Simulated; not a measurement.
# The crystal structure of SiGe₃

SiGe₃ (space group Pmma, No. 51); a = 3.931 Å, b = 3.934 Å and c = 11.111 Å. Cell and atoms were relaxed with LDA.

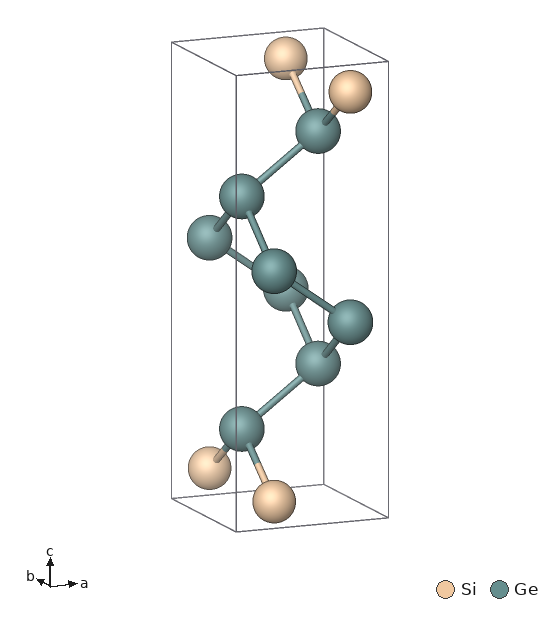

An atom on a face belongs half to this cell, one on an edge a quarter and one at a corner an eighth, since the neighbouring cells share it. That gives:

```
element      place  drawn  share of each  atoms
     Si  on a face      4            1/2      2
     Ge  on a face      4            1/2      2
     Ge     inside      4              1      4
```

So the cell holds 2 Si and 6 Ge, which is two formula units of SiGe₃.

Its volume is 171.86 Å³ and the atoms in it weigh 491.95 u, so the density is 491.95 × 1.6605 / 171.86 = 4.75 g/cm³.

This arrangement was built for the calculation; it isn't taken from a measured crystal.

The run (cell relaxation, LDA, SiGe3, 8 atoms, k-mesh 8×8×4, cutoff 420 eV) took 21 s on 8 threads of Arm Neoverse V1, shared host.
